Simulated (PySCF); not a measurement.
Input file:

```
{"job": {"kind": "nmr", "xc": "PBE0", "basis": "pcSseg-1"}, "charge": 0, "multiplicity": 1}
C      2.667514    -0.827753     0.960592
O      1.866351     0.277240     0.645728
Si     0.773383     0.450621    -0.528587
C     -0.687855    -0.757628    -0.453357
C     -1.675846    -0.558510    -1.609377
Si    -1.615683    -0.721817     1.231380
C      0.185824     2.251045    -0.118651
F     -0.926049     2.590802    -0.810938
F     -0.120561     2.453767     1.176809
F      1.103849     3.184298    -0.436489
H      3.340918    -1.059644     0.133590
H      2.050828    -1.703184     1.171406
H      3.251742    -0.571702     1.844012
H      1.385983     0.535325    -1.859222
H     -0.264642    -1.763946    -0.557584
H     -2.485232    -1.283206    -1.549351
H     -1.183507    -0.679130    -2.572570
H     -2.110300     0.436874    -1.577800
H     -0.660358    -0.942360     2.318730
H     -2.573570    -1.834279     1.207895
H     -2.331709     0.540128     1.383311
```

Launched as:

```sh
OMP_NUM_THREADS=1 python probes_run.py task.json out
```

Geometry: GFN2-xTB.

All numbers below come from PBE0/pcSseg-1, SCF density, gas phase, non-relativistic (PySCF 2.14.0).

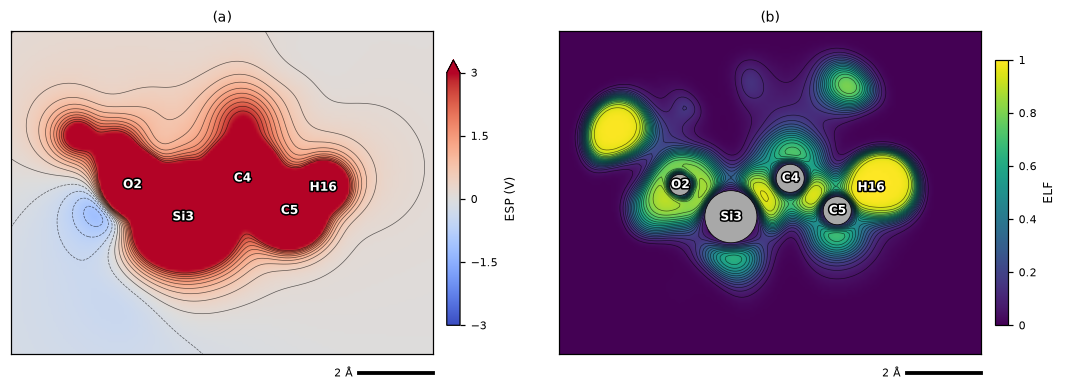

C4H11F3OSi2. (a) molecular electrostatic potential; (b) electron localisation function on the plane of atoms Si3, C4 and C5. Grey discs cover the atomic cores in the ELF map.

### What do the fields say about this system?

- The section cuts through O, Si, C and H sites.
- C–C (1.53 Å): the ELF peaks at about 0.95 between the atoms: a shared electron pair.
- Si–O (1.61 Å): the ELF peaks at about 0.85 between the atoms: a short, strongly polar bond.
- C–Si (1.90 Å): the ELF peaks at about 0.95 between the atoms; a covalent bond.
- C–H (1.09 Å): the ELF climbs to about 1 towards the hydrogen, as it does in any bond to H: an ordinary covalent bond to hydrogen.
- The ELF also peaks beside O2, away from the bonds: lone-pair regions.
- Outside the dense part of the molecule the potential is most negative (−1.2 V) near O2.

Cost: the PBE0/pcSseg-1 NMR shielding run behind this (21 atoms in its input) needed 89 s of wall time on one thread of AMD EPYC 7R13, with a peak memory of 1.1 GiB. The host was shared with other jobs.
